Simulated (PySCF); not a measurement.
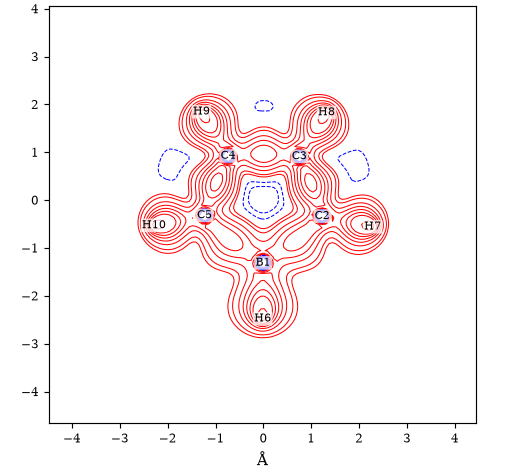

Figure. C₄H₅B, SMILES `B1C=CC=C1`. Deformation density (molecule less spherical, spin-averaged free atoms) in the molecular plane; contours at ±0.05 to ±0.8 e/Å³; solid red lines: gain, dashed blue lines: loss.

Computed with PySCF, r2SCAN/aug-cc-pVDZ, geometry: GFN2-xTB. This is a single-reference result, which may miss multireference character in this system. No frequency check shows the geometry to be a minimum.

How much density has each bond in this plane gained at its critical point, relative to the free atoms?

Answer. C4–H9 and C3–H8: +0.70 e/Å³ at the bond critical point (bond length 1.08 Å). C2–H7 and C5–H10: +0.67 e/Å³ at the bond critical point (bond length 1.08 Å). C2–C3 and C4–C5: +0.64 e/Å³ at the bond critical point (bond length 1.34 Å). C3–C4: +0.49 e/Å³ at the bond critical point (bond length 1.49 Å). B1–H6: +0.46 e/Å³ at the bond critical point (bond length 1.17 Å). B1–C5: +0.39 e/Å³ at the bond critical point (bond length 1.57 Å). B1–C2: +0.39 e/Å³ at the bond critical point (bond length 1.58 Å). In all, 2.4 electrons gather in the regions of gain relative to the promolecule.

Where do the Hirshfeld charges lie?

Answer. The highest Hirshfeld charge is on B1 (+0.18 e), the lowest on C2 and C5 (−0.13 e).

```
atom  charge (e)
  B1       +0.18
  C2       −0.13
  C3       −0.02
  C4       −0.02
  C5       −0.13
  H6       −0.06
  H7       +0.04
  H8       +0.05
  H9       +0.05
 H10       +0.04
```

The PySCF run behind this (10 atoms in its input) took 55 s on one thread of Intel Xeon Platinum 8259CL (Skylake/Cascade Lake). The host was shared with other jobs.
